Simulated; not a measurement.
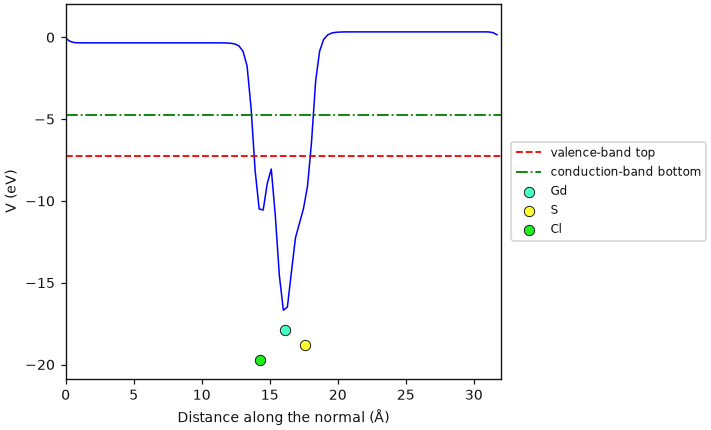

Plane-averaged electrostatic potential energy of an electron across the slab; circles at the bottom mark the heights of the atoms (positions after relaxation).

The material is GdSCl (slab), 3 atoms in the cell, 1H type.

DFT PBE+U+D3(BJ), scalar-relativistic, plane waves, PAW, Ueff = 6 eV on Gd f, spin-polarised, 9×9×1 k mesh, 420 eV cutoff, Gaussian smearing of 0.02 eV.

### What are the ionisation potential and the electron affinity of the slab?

From the vacuum level at the right face the ionisation potential is 7.57 eV and the electron affinity 5.09 eV; at the left face they are 6.90 and 4.41 eV. The slab's gap, their difference before rounding, is 2.48 eV.

### Do the two faces differ, and what does that say about the slab's dipole?

The vacuum levels differ by 0.67 eV, so the slab carries a dipole along its normal.

### How thick are slab and vacuum?

The outermost atoms are 3.3 Å apart, which leaves 28.7 Å of vacuum in a cell 32.0 Å high.

The run may have settled in a state above the lowest, so this need not be the ground state. Spin-orbit coupling is left out, which matters for Gd.

The PBE+U+D3(BJ) cell relaxation behind this (3 atoms in its input) took 15 s (wall time) on 4 threads of AMD EPYC 9R14 (Zen 4), with a peak memory of 0.97 GiB. Command: `dft run input.yaml --threads 4 --pin off --max-ram 10240MiB --backend cpu --events-out ev --progress --plain --runs-dir out`. The host was shared, so the time is rough. The program was a development build.
